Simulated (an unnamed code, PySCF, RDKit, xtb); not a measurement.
# Which structure has the formula Si2H3ClO?, part 2 of 2

Given the formula Si2H3ClO and nothing else, which arrangement of the atoms is the most stable in the gas at 298.15 K, and what are its properties?

xtb, the unnamed code and PySCF; isolated molecules. The steps go on from the part before.

### 11 Putting it together

Energies in kcal/mol from c433a; G adds the thermal terms to the CCSD(T)/def2-TZVP energy. The columns left of the relaxed level are at the tight-binding geometries.

```tsv
label	SMILES	spin	GFN2-xTB	HF/STO-3G	r2SCAN-D4/def2-SVP	r2SCAN-D4/def2-SVP, relaxed	HF/def2-TZVP	MP2/def2-TZVP	CCSD(T)/def2-TZVP	G	share at equilibrium	T1
c433a	[SiH3]O[Si]Cl	singlet	0.0	0.0	0.0	0.0	0.0	0.0	0.0	0.0	100.0 %	0.014
c901a	[SiH]O[SiH2]Cl	singlet	9.0	25.1	15.5	16.0	12.0	14.4	13.6	12.4	< 0.1 %	0.013
c391a	[SiH]O[SiH2]Cl	singlet	9.2	25.0	15.7	15.4	11.9	14.3	13.6	13.1	< 0.1 %	0.013
```

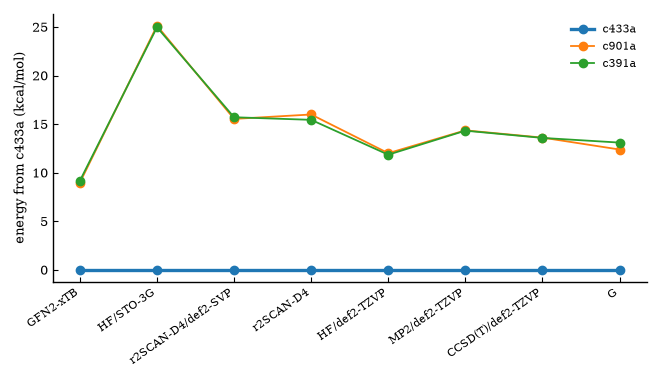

The finalists at each level, measured from c433a.

Lowest found: c433a, `[SiH3]O[Si]Cl`, a singlet of point group Cs. Bond lengths: O2–Si3 1.689 Å, Cl1–Si4 2.136 Å, O2–Si4 1.654 Å, Si3–H5 1.489 Å, Si3–H6 1.487 Å, Si3–H7 1.489 Å. Angles: Si3–O2–Si4 142.3°, Cl1–Si4–O2 100.4°, O2–Si3–H5 109.6°, O2–Si3–H6 107.1°, O2–Si3–H7 109.6°, H5–Si3–H6 110.0°, H5–Si3–H7 110.3°, H6–Si3–H7 110.0°.

```xyz
7

Cl   -3.8933   -0.4689    0.5535
O    -1.3240   -0.9219   -0.7756
Si   -0.4879    0.3227    0.0013
Si   -2.8092   -1.6447   -0.8623
H    -1.1318    1.6286   -0.3104
H     0.9053    0.3050   -0.5177
H    -0.4878    0.0840    1.4710
```

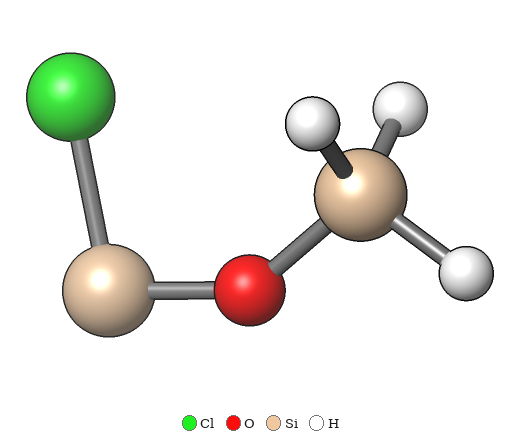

The lowest structure found, seen from a chosen angle (chlorine green, oxygen red, silicon light orange, hydrogen white).

### 12 Density, orbitals and dipole (PBE0/def2-TZVPD)

input.yaml reads:

```yaml
basis:
  gaussian:
    orbitals: def2-TZVPD
crystal:
  periodic: [false, false, false]
  atoms:
    - {symbol: Cl, position_ang: [-3.893250, -0.468880, 0.553459]}
    - {symbol: O, position_ang: [-1.323995, -0.921910, -0.775606]}
    - {symbol: Si, position_ang: [-0.487894, 0.322700, 0.001297]}
    - {symbol: Si, position_ang: [-2.809242, -1.644712, -0.862292]}
    - {symbol: H, position_ang: [-1.131801, 1.628593, -0.310438]}
    - {symbol: H, position_ang: [0.905301, 0.305004, -0.517702]}
    - {symbol: H, position_ang: [-0.487775, 0.084018, 1.471050]}
output: {forces: true, orbitals: {seedname: orbitals}}
hamiltonian:
  xc: {name: PBE0}
```

On the command line:

```sh
dft run input.yaml --threads 2 --pin off --max-ram 4350MiB --events-out events.jsonl --progress --plain --runs-dir runs
```

Output (excerpt; [...] marks lines left out):

```text
Warning: RAYON_NUM_THREADS=2 ignored (pool sized by the plan → 2); use --threads N
Functional definition: PBE0
  name "PBE0"
[...]
1237 factors; their error is unknown
[...]
mean field -30365.28030358 eV, -1115.9034688304 hartree, gradient 1.9e-5 eV, S^2 0.000000; 0 other end points of the search recorded, 0 dependent functions left out
[...]
reference -30365.28034581 eV, -1115.9034703822 hartree; 28, 28 occupied and 171, 171 virtual orbitals, 1237 factors
Total energy: -30365.28034581 eV, -1115.9034703822 hartree
Atom 0 at    -3.893250    -0.468880     0.553459 Å, force     0.082124    -0.197466    -0.201432 eV/Å
Atom 1 at    -1.323995    -0.921910    -0.775606 Å, force    -0.300101     0.110921     0.206055 eV/Å
Atom 2 at    -0.487894     0.322700     0.001297 Å, force    -0.313330    -0.385788    -0.220938 eV/Å
Atom 3 at    -2.809242    -1.644712    -0.862292 Å, force     0.597188     0.612776     0.314439 eV/Å
Atom 4 at    -1.131801     1.628593    -0.310438 Å, force     0.049198    -0.123860     0.019027 eV/Å
Atom 5 at     0.905301     0.305004    -0.517702 Å, force    -0.109080    -0.025692     0.017049 eV/Å
Atom 6 at    -0.487775     0.084018     1.471050 Å, force    -0.005999     0.009109    -0.134200 eV/Å
Dipole moment:     0.232821    -0.001474    -0.085971 e Å
```

It took 3.3 s on 2 threads of Intel Xeon Gold 6455B (Sapphire Rapids), shared host.

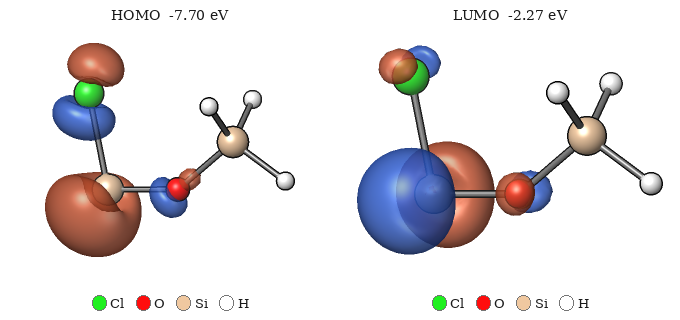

Frontier orbitals of this run, surfaces at ±0.2 Å^-3/2.

### 13 Frequencies after a tight-binding relaxation (GFN2-xTB)

start.xyz reads:

```xyz
7
c433a
Cl    -3.893250    -0.468880     0.553459
O     -1.323995    -0.921910    -0.775606
Si    -0.487894     0.322700     0.001297
Si    -2.809242    -1.644712    -0.862292
H     -1.131801     1.628593    -0.310438
H      0.905301     0.305004    -0.517702
H     -0.487775     0.084018     1.471050
```

On the command line:

```sh
xtb start.xyz --gfn 2 --ohess tight
```

Output (excerpt; [...] marks lines left out):

```text
* xtb version 6.7.1
[...]
          :  # basis functions                  37          :
[...]
          :  # electrons                        24          :
[...]
          :  Hamiltonian                  GFN2-xTB          :
[...]
          :  net charge                          0          :
          :  unpaired electrons                  0          :
[...]
   *** convergence criteria satisfied after 17 iterations ***
[...]
   *** GEOMETRY OPTIMIZATION CONVERGED AFTER 10 ITERATIONS ***
[...]
   *** convergence criteria satisfied after 3 iterations ***
[...]
         ::                     SUMMARY                     ::
         :::::::::::::::::::::::::::::::::::::::::::::::::::::
         :: total energy             -13.721214469873 Eh    ::
         :: gradient norm              0.000115816774 Eh/a0 ::
         :: HOMO-LUMO gap              3.175522740027 eV    ::
         ::.................................................::
         :: SCC energy               -13.782283817869 Eh    ::
         :: -> isotropic ES            0.044356957913 Eh    ::
         :: -> anisotropic ES         -0.003564177219 Eh    ::
         :: -> anisotropic XC         -0.004416112147 Eh    ::
         :: -> dispersion             -0.005440289998 Eh    ::
         :: repulsion energy           0.061069347996 Eh    ::
         :: add. restraining           0.000000000000 Eh    ::
         :: total charge               0.000000000000 e     ::
         :::::::::::::::::::::::::::::::::::::::::::::::::::::
[...]
        12        2.0000           -0.3707087             -10.0875 (HOMO)
        13                         -0.2540102              -6.9120 (LUMO)
[...]
     #   Z          covCN         q      C6AA      α(0)
     1  17 Cl       0.803    -0.292   108.353    15.924
     2   8 O        1.540    -0.428    21.490     6.254
     3  14 Si       3.583     0.524    97.766    19.007
     4  14 Si       1.628     0.487   181.650    28.669
     5   1 H        0.919    -0.096     5.416     3.640
     6   1 H        0.920    -0.100     5.574     3.692
     7   1 H        0.919    -0.096     5.416     3.640
[...]
          | TOTAL ENERGY              -13.721214469925 Eh   |
          | TOTAL ENTHALPY            -13.684992004983 Eh   |
          | TOTAL FREE ENERGY         -13.722389120568 Eh   |
          | GRADIENT NORM               0.000116102014 Eh/α |
[...]
```

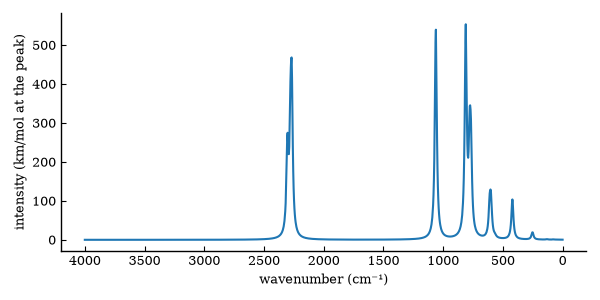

Harmonic infrared spectrum, unscaled, lines broadened by 10 cm⁻¹.

### 14 Electronic excitations (TD-PBE0/def2-SVPD)

An in-house driver calls PySCF's response routines at TD-PBE0/def2-SVPD; it has no typed input.

Output:

```text
coarse grid: 7824 points
cycle   1  E = -1115.2191680354  dE =  1.431e-01  |g| = 7.154e-01  |ddm| = 3.007e+00
cycle   2  E = -1114.8989258842  dE =  3.202e-01  |g| = 1.427e+00  |ddm| = 1.867e+00
cycle   3  E = -1115.3206505959  dE = -4.217e-01  |g| = 1.349e-01  |ddm| = 1.258e+00
cycle   4  E = -1115.3250754551  dE = -4.425e-03  |g| = 5.829e-02  |ddm| = 2.676e-01
cycle   5  E = -1115.3260950034  dE = -1.020e-03  |g| = 9.680e-03  |ddm| = 8.455e-02
cycle   6  E = -1115.3261240631  dE = -2.906e-05  |g| = 1.435e-03  |ddm| = 1.696e-02
cycle   7  E = -1115.3261247214  dE = -6.583e-07  |g| = 2.969e-04  |ddm| = 2.883e-03
final grid: 62928 points
cycle   8  E = -1115.4575656561  dE = -3.015e-06  |g| = 5.770e-03  |ddm| = 2.617e-02
cycle   9  E = -1115.4575496061  dE =  1.605e-05  |g| = 1.067e-02  |ddm| = 1.343e-02
cycle  10  E = -1115.4575720693  dE = -2.246e-05  |g| = 2.882e-04  |ddm| = 8.946e-03
cycle  11  E = -1115.4575720918  dE = -2.253e-08  |g| = 5.284e-05  |ddm| = 5.152e-04
cycle  12  E = -1115.4575720926  dE = -7.519e-10  |g| = 2.110e-05  |ddm| = 1.173e-04
converged SCF energy = -1115.4575720926

Static polarisability (au): isotropic 72.966, principal 60.998 76.175 81.725

Singlet excitations
state   eV       nm        f      main configurations
  1   4.5061    275.1   0.05055   H->L 0.98
  2   5.3970    229.7   0.00005   H-1->L 0.98
  3   6.0064    206.4   0.01066   H-2->L 0.86
  4   6.1924    200.2   0.01120   H-3->L 0.96
  5   6.4112    193.4   0.01555   H-4->L 0.88
  6   6.6008    187.8   0.18498   H->L+1 0.89
  7   7.1517    173.4   0.28380   H->L+2 0.83
  8   7.4866    165.6   0.13275   H->L+3 0.56, H->L+4 0.28, H-1->L+1 0.11

Triplet excitations (Tamm-Dancoff, eV): 2.6816 5.1876 5.2509
```

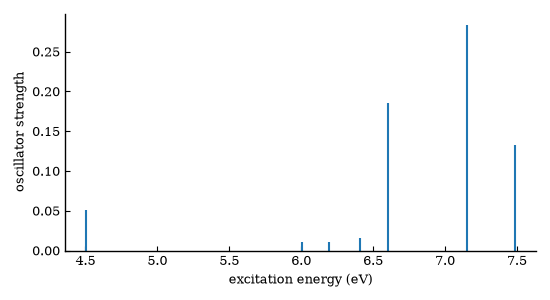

Vertical excitations as sticks.

The roots found:

```tsv
excited state	energy (eV)	strength
1	4.506	0.0505
2	5.397	0.0001
3	6.006	0.0107
4	6.192	0.0112
5	6.411	0.0155
6	6.601	0.1850
7	7.152	0.2838
8	7.487	0.1328
```

### 15 NMR shieldings (GIAO PBE0/pcSseg-1)

An in-house driver calls PySCF's response routines at GIAO PBE0/pcSseg-1; it has no typed input.

Output:

```text
coarse grid: 7824 points
cycle   1  E = -1115.6342066717  dE =  1.726e-01  |g| = 7.689e-01  |ddm| = 2.447e+00
cycle   2  E = -1115.2999440735  dE =  3.343e-01  |g| = 1.493e+00  |ddm| = 1.413e+00
cycle   3  E = -1115.7423637484  dE = -4.424e-01  |g| = 1.572e-01  |ddm| = 1.002e+00
cycle   4  E = -1115.7480391055  dE = -5.675e-03  |g| = 6.446e-02  |ddm| = 2.281e-01
cycle   5  E = -1115.7490717697  dE = -1.033e-03  |g| = 1.048e-02  |ddm| = 7.554e-02
cycle   6  E = -1115.7490983178  dE = -2.655e-05  |g| = 2.440e-03  |ddm| = 1.410e-02
cycle   7  E = -1115.7490998589  dE = -1.541e-06  |g| = 2.265e-04  |ddm| = 2.770e-03
final grid: 62928 points
cycle   8  E = -1115.7799168358  dE = -7.771e-06  |g| = 7.014e-03  |ddm| = 8.551e-03
cycle   9  E = -1115.7798994363  dE =  1.740e-05  |g| = 1.180e-02  |ddm| = 1.000e-02
cycle  10  E = -1115.7799241920  dE = -2.476e-05  |g| = 8.380e-04  |ddm| = 7.082e-03
cycle  11  E = -1115.7799243150  dE = -1.230e-07  |g| = 6.516e-05  |ddm| = 6.405e-04
cycle  12  E = -1115.7799243160  dE = -9.582e-10  |g| = 1.196e-05  |ddm| = 8.294e-05
converged SCF energy = -1115.7799243160

GIAO shielding tensors (ppm)
atom      isotropic    diamagn.    paramagn.     s11        s22        s33       span
  0 Cl     488.042    1148.874    -660.832    -60.205    595.147    929.184    989.389
  1 O      123.604     396.581    -272.976    -41.439    153.009    259.244    300.683
  2 Si     390.949     878.029    -487.080    354.428    365.127    453.292     98.864
  3 Si     204.732     874.557    -669.825    -85.468    278.894    420.769    506.237
  4 H       26.068      28.799      -2.731     22.854     24.968     30.382      7.528
  5 H       26.347      28.922      -2.575     23.249     24.798     30.994      7.746
  6 H       26.066      29.186      -3.120     22.850     24.974     30.374      7.524
```

Isotropic shieldings, averaged over atoms that the bond graph makes equivalent (absolute, not shifts):

```tsv
atoms	shielding (ppm)
Cl1	488.0
O2	123.6
Si3	390.9
Si4	204.7
H5, H6, H7	26.16
```

### 16 The cation at the same geometry (PBE0/def2-TZVPD)

input.yaml reads:

```yaml
crystal:
  periodic: [false, false, false]
  atoms:
    - symbol: Cl
      position_ang: [-3.893250, -0.468880, 0.553459]
    - symbol: O
      position_ang: [-1.323995, -0.921910, -0.775606]
    - symbol: Si
      position_ang: [-0.487894, 0.322700, 0.001297]
    - symbol: Si
      position_ang: [-2.809242, -1.644712, -0.862292]
    - symbol: H
      position_ang: [-1.131801, 1.628593, -0.310438]
    - symbol: H
      position_ang: [0.905301, 0.305004, -0.517702]
    - symbol: H
      position_ang: [-0.487775, 0.084018, 1.471050]
basis:
  gaussian:
    orbitals: def2-TZVPD
total_charge: 1
magnetization:
  spin_polarized: true
  initial_magnetization: 1
hamiltonian:
  xc: pbe0
```

On the command line:

```sh
dft run input.yaml --threads 2 --pin off --max-ram 4350MiB --events-out events.jsonl --progress --plain --runs-dir runs
```

Output:

```text
Warning: RAYON_NUM_THREADS=2 ignored (pool sized by the plan → 2); use --threads N
[... 2 set-up lines as earlier in the session ...]
  parameter a = 0.25
  parameter kappa = 0.804
  parameter beta = 0.06672455060314922
  exchange = (1 - a)*pbe_x(kappa = kappa, mu = beta*pi^2/3) + a*exact_x
  correlation = pbe_c(beta = beta)
1237 factors; their error is unknown
mean field evaluation 1: about -30342.4800 eV, gradient 6.0e1 eV
mean field evaluation 2: about -30221.2555 eV, gradient 1.4e2 eV
mean field evaluation 4: about -30354.5203 eV, gradient 1.4e1 eV
mean field evaluation 8: about -30355.4406 eV, gradient 1.9e-1 eV
mean field evaluation 16: about -30355.4854 eV, gradient 5.8e-4 eV
mean field evaluation 32: about -30353.9339 eV, gradient 4.4e0 eV
mean field -30355.48539630 eV, -1115.5435126270 hartree, gradient 2.5e-5 eV, S^2 0.757941; 3 other end points of the search recorded, 0 dependent functions left out
reference -30355.48543836 eV, -1115.5435141726 hartree; 28, 27 occupied and 171, 172 virtual orbitals, 1237 factors
Total energy: -30355.48543836 eV, -1115.5435141726 hartree
```

Run time: 7.2 s. Hardware: 2 threads of Intel Xeon Gold 6455B (Sapphire Rapids), shared host; peak memory 0.69 GiB.

Difference from the parent: 9.79 eV.

### 17 The anion at the same geometry (PBE0/def2-TZVPD)

input.yaml reads:

```yaml
crystal:
  periodic: [false, false, false]
  atoms:
    - {symbol: Cl, position_ang: [-3.893250, -0.468880, 0.553459]}
    - {symbol: O, position_ang: [-1.323995, -0.921910, -0.775606]}
    - {symbol: Si, position_ang: [-0.487894, 0.322700, 0.001297]}
    - {symbol: Si, position_ang: [-2.809242, -1.644712, -0.862292]}
    - {symbol: H, position_ang: [-1.131801, 1.628593, -0.310438]}
    - {symbol: H, position_ang: [0.905301, 0.305004, -0.517702]}
    - {symbol: H, position_ang: [-0.487775, 0.084018, 1.471050]}
basis:
  gaussian:
    orbitals: def2-TZVPD
scf:
  lower_state_search: "off"
magnetization:
  spin_polarized: true
  initial_magnetization: 1
total_charge: -1
hamiltonian:
  xc: pbe0
```

On the command line:

```sh
dft run input.yaml --threads 2 --pin off --max-ram 4350MiB --events-out events.jsonl --progress --plain --runs-dir runs
```

Output (excerpt; [...] marks lines left out):

```text
Warning: RAYON_NUM_THREADS=2 ignored (pool sized by the plan → 2); use --threads N
[... 2 set-up lines as earlier in the session ...]
[...]
1237 factors; their error is unknown
[...]
mean field -30365.78256670 eV, -1115.9219266597 hartree, gradient 2.7e-6 eV, S^2 0.760628; 0 other end points of the search recorded, 0 dependent functions left out
reference -30365.78260803 eV, -1115.9219281782 hartree; 29, 28 occupied and 170, 171 virtual orbitals, 1237 factors
Total energy: -30365.78260803 eV, -1115.9219281782 hartree
Checks for a lower state left out: stability, starts, cluster_reference, orbital_swaps, neighbouring_geometries, increment
```

Wall time 3.3 s (2 threads of Intel Xeon Gold 6455B (Sapphire Rapids), shared host); peak memory 0.61 GiB.

Parent less the species with the added electron: 0.50 eV.

### 18 The triplet at the same geometry (PBE0/def2-TZVPD)

input.yaml, as its differences from that of step 17:

```diff
@@ -1 +1,4 @@
+basis:
+  gaussian:
+    orbitals: def2-TZVPD
 crystal:
@@ -10,12 +13,6 @@
     - {symbol: H, position_ang: [-0.487775, 0.084018, 1.471050]}
-basis:
-  gaussian:
-    orbitals: def2-TZVPD
-scf:
-  lower_state_search: "off"
 magnetization:
   spin_polarized: true
-  initial_magnetization: 1
-total_charge: -1
+  initial_magnetization: 2
 hamiltonian:
-  xc: pbe0
+  xc: {name: PBE0}
```

On the command line:

```sh
dft run input.yaml --threads 2 --pin off --max-ram 4350MiB --events-out events.jsonl --progress --plain --runs-dir runs
```

Output (excerpt; [...] marks lines left out):

```text
Warning: RAYON_NUM_THREADS=2 ignored (pool sized by the plan → 2); use --threads N
[... 7 set-up lines as earlier in the session ...]
1237 factors; their error is unknown
mean field evaluation 1: about -30357.2755 eV, gradient 3.9e1 eV
mean field evaluation 2: about -30322.9686 eV, gradient 9.2e1 eV
mean field evaluation 4: about -30362.4721 eV, gradient 3.8e0 eV
mean field evaluation 8: about -30362.5379 eV, gradient 1.3e-1 eV
mean field evaluation 16: about -30362.5827 eV, gradient 1.7e-4 eV
mean field -30362.58266441 eV, -1115.8043324195 hartree, gradient 5.1e-5 eV, S^2 2.003036; 0 other end points of the search recorded, 0 dependent functions left out
reference -30362.58270566 eV, -1115.8043339353 hartree; 29, 27 occupied and 170, 172 virtual orbitals, 1237 factors
Total energy: -30362.58270566 eV, -1115.8043339353 hartree
```

Wall time 4.5 s (2 threads of Intel Xeon Gold 6455B (Sapphire Rapids), shared host); peak memory 0.69 GiB.

It lies 2.70 eV above the singlet.

### 19 Stability of the closed-shell solution (PBE0/def2-SVP)

input.py reads:

```python
# [SiH3]O[Si]Cl
from pyscf import gto, dft

mol = gto.M(
    atom='''
Cl      -3.893250      -0.468880       0.553459
O       -1.323995      -0.921910      -0.775606
Si      -0.487894       0.322700       0.001297
Si      -2.809242      -1.644712      -0.862292
H       -1.131801       1.628593      -0.310438
H        0.905301       0.305004      -0.517702
H       -0.487775       0.084018       1.471050
''',
    max_memory=3100,
    spin=0,
    verbose=3,
    basis='def2-svp',
)

mf = dft.RKS(mol)
mf.xc = 'pbe0'
mf = mf.density_fit(auxbasis='def2-universal-jkfit')
mf.max_cycle = 100
mf.grids.level = 3
mf.kernel()
if not mf.converged:
    mf = mf.newton().run(mf.mo_coeff, mf.mo_occ)

e_final = mf.e_tot
print('E(%s) = %.9f' % ('PBE0', e_final))
mo_i, mo_e, stable_i, stable_e = mf.stability(internal=True, external=True, return_status=True)
print('stable: internal', stable_i, 'external', stable_e)
```

On the command line:

```sh
OMP_NUM_THREADS=2 python input.py
```

Output:

```text
converged SCF energy = -1115.43958358801
E(PBE0) = -1115.439583588
<class 'pyscf.df.df_jk.DFRKS'> wavefunction is stable in the internal stability analysis
<class 'pyscf.df.df_jk.DFRKS'> wavefunction is stable in the real -> complex stability analysis
<class 'pyscf.df.df_jk.DFRKS'> wavefunction is stable in the RHF/RKS -> UHF/UKS stability analysis
stable: internal True external True
```

### 20 What came out

The summary covers parts 1 to 2.

| quantity | value |
| --- | --- |
| lowest structure found | [SiH3]O[Si]Cl, singlet, Cs |
| next finalist | [SiH]O[SiH2]Cl, singlet, 12.4 kcal/mol higher in G |
| share at equilibrium, among the finalists | 100.0 % |
| funnel | 49 starts, 37 minima at GFN2-xTB, 8 screening runs, 3 relaxed, 3 ranked |
| harmonic wavenumbers, lowest and highest (r2SCAN-D4/def2-SVP) | 80 and 2263 cm⁻¹ |
| rotational constants, same geometry | 0.1991, 0.06945, 0.05246 cm⁻¹ |
| dipole moment (PBE0/def2-TZVPD) | 1.19 D |
| HOMO energy (PBE0/def2-TZVPD) | -7.70 eV |
| LUMO energy (PBE0/def2-TZVPD) | -2.27 eV |
| HOMO–LUMO gap (PBE0/def2-TZVPD) | 5.43 eV |
| lowest excitation (TD-PBE0/def2-SVPD) | 4.51 eV (f = 0.051) |
| strongest of the states computed, same level | 7.15 eV (f = 0.284) |
| lowest triplet excitation, same level, Tamm-Dancoff | 2.68 eV |
| vertical ionisation energy | 9.79 eV |
| vertical electron affinity | 0.50 eV |
| vertical triplet less singlet | +2.70 eV |

**Reading.** The lowest structure found is `[SiH3]O[Si]Cl`. The margin of 12.4 kcal/mol over the next finalist is beyond the usual error of the last level; it says nothing of structures that weren't ranked. GFN2-xTB, HF/STO-3G, r2SCAN-D4/def2-SVP, r2SCAN-D4/def2-SVP, relaxed, HF/def2-TZVP and MP2/def2-TZVP already put its bonding pattern lowest among the structures in one piece. One minimum inside the window was never screened. The search is not exhaustive (a finite list of starts, one conformer a finalist), so a lower isomer can't be ruled out. Patterns outside the rules of the enumeration were met only by chance.
